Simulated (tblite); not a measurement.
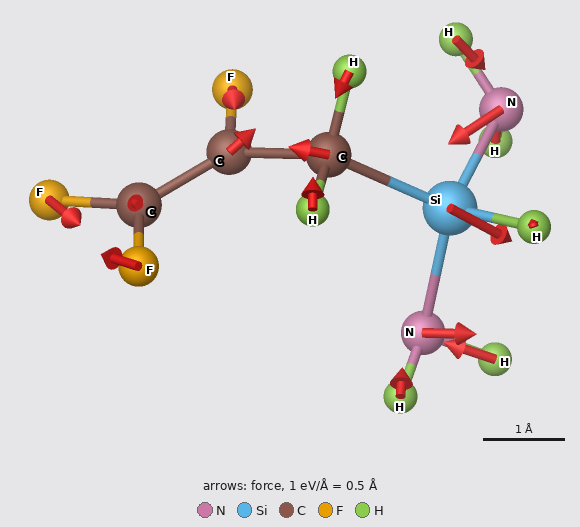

Starting geometry of C$_{3}$H$_{7}$F$_{3}$N$_{2}$Si with the computed forces as red arrows. Style: ball-and-stick. Shown at a tilt.

Theory: GFN2-xTB geometry optimisation, gas phase (tblite 0.8.0). 

What follows when this structure is relaxed?

It isn't relaxed: the largest force vector, on the Si atom, is 2.23 eV/Å. The final displacements have little in common with the starting forces (cosine between the two patterns 0.25). The energy falls by 0.666 eV in 129 geometry steps. An F atom moves most after the best rigid fit: 0.89 Å. Largest moves by element: F 0.89 Å, H 0.86 Å, C 0.40 Å, N 0.38 Å, Si 0.10 Å. Some distances before and after: N–Si 1.788 → 1.717 Å, C–Si 1.865 → 1.935 Å, H–N 1.051 → 1.006 Å, C–F 1.367 → 1.332 Å. Among the angles between lasting bonds that change: Si–N–H 107.3° → 119.1°, N–Si–H 108.8° → 120.6°, Si–N–H 107.5° → 118.3°. Among other motions, groups turn about N–Si by about 55°, C–C by about 20°. The run took 1.6 s on 1 thread of Arm Neoverse N1, on a shared host.
